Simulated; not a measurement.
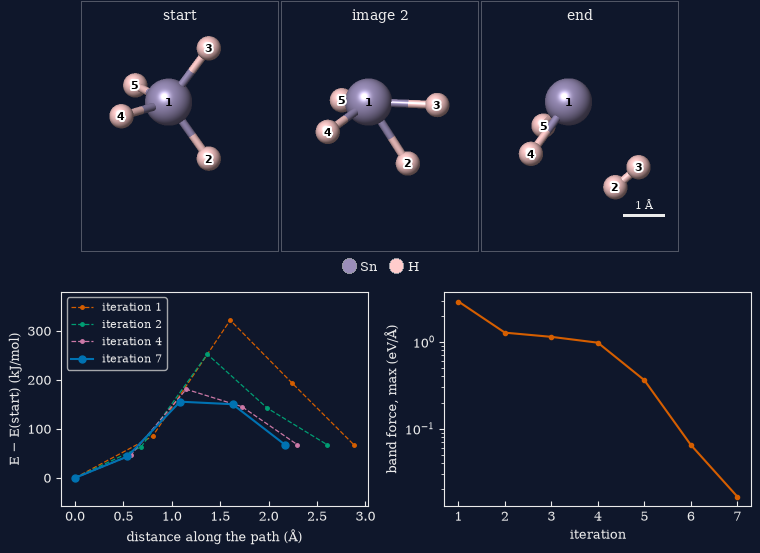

A search for the minimum-energy path of SnH₄ by the nudged elastic band. Images are numbered from 0 (start) to 4 (end). The plot follows the band through its iterations. The picture is a ball-and-stick view, seen at a tilt.

All numbers below come from RKS revPBE/def2-SVP. Settings: 3 movable images; no climbing image; force threshold 0.03 eV/Å; iteration limit 60; starting path through a guess of the saddle point.

How did the profile develop, and is the result final?

Answer. The run is converged, with reservations. The band converged in 7 iterations. The largest component of the band force went from 2.9 to 0.017 eV/Å. No image climbed, so unless symmetry puts the highest image on the saddle point, the true maximum along this path can be higher. So few images resolve the path coarsely. The first iteration put the highest image at 322.1 kJ/mol. The energy climbs by 155.7 kJ/mol to image 2 and then falls by 88.0 kJ/mol, so the end point sits at +67.7 kJ/mol.

The run took 20 s on 1 thread of Arm Neoverse V1, with other jobs on the host, peak memory 0.089 GiB.
